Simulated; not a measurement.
Single-point calculation, with input and output: CH8SSi2

CH8SSi2, set up with RKS wB97X-V/x2c-TZVPPall.

The geometry was changed on purpose from one at this level: PBE0-D4/def2-TZVP.

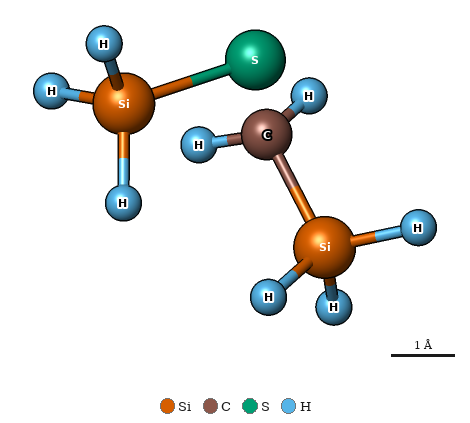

*The structure (ball-and-stick view, seen at a tilt). Sticks are drawn by distance; a stretched bond gets none, so the picture shows separate pieces.*

## Input
```yaml
crystal:
  periodic: [true, true, true]
  atoms:
    - {symbol: Si, position_ang: [-1.849948, 0.921988, 0.394803]}
    - {symbol: C, position_ang: [-0.725920, -0.828841, 0.727028]}
    - {symbol: S, position_ang: [1.184814, -0.366939, 1.304681]}
    - {symbol: Si, position_ang: [2.259689, -0.243461, -0.816997]}
    - {symbol: H, position_ang: [-1.142490, 1.826560, -0.807203]}
    - {symbol: H, position_ang: [-1.903234, 1.807440, 1.800562]}
    - {symbol: H, position_ang: [-3.404973, 0.528266, -0.065315]}
    - {symbol: H, position_ang: [-0.709293, -1.565590, -0.250046]}
    - {symbol: H, position_ang: [-1.209356, -1.474735, 1.646965]}
    - {symbol: H, position_ang: [3.861382, 0.048108, -0.488802]}
    - {symbol: H, position_ang: [2.082240, -1.685082, -1.633873]}
    - {symbol: H, position_ang: [1.643214, 0.970572, -1.773945]}
basis:
  gaussian: {orbitals: x2c-TZVPPall}
hamiltonian: {xc: {name: wB97X-V}, pseudopotentials: {relativity: none}}
output: {forces: true}
```

Launch command:
```bash
dft run in.yaml --threads 4 --pin off --events-out ev --progress --plain --max-ram 10444MiB
```

## Log
```
Error: YAML parse error: error: line 2 column 3: crystal: missing field `lattice` (a structure is typed as `lattice` and `atoms`, a molecule's as `atoms` in Å alone, or read from a run's directory, `checkpoint`)
 --> <input>:2:3
  |
1 | crystal:
2 |   periodic: [true, true, true]
  |   ^ crystal: missing field `lattice` (a structure is typed as `lattice` and `atoms`, a molecule's as `atoms` in Å alone, or read from a run's directory, `checkpoint`)
3 |   atoms:
4 |     - {symbol: Si, position_ang: [-1.849948, 0.921988, 0.394803]}
  |
```

## Outcome

- outcome: refused by the program
- hardware: 4 threads of AMD EPYC, 23 GiB of memory available, shared host

## What went wrong

The input was spoiled on purpose: periodic. The program refused the input: “YAML parse error: error: line 2 column 3: crystal: missing field `lattice` (a structure is typed as `lattice` and `atoms`, a molecule's as `atoms` in Å alone, or read from a run's directory, `checkpoint`) --> <input>:2:3 | 1 | crystal: 2 | periodic: [true, true, true] | ^ crystal: missing field `lattice` (a structure …”

The run behind this (12 atoms in its input) lasted 0.05 s of wall time on 4 threads of AMD EPYC 7B13. The machine was shared, and the program was a development build.
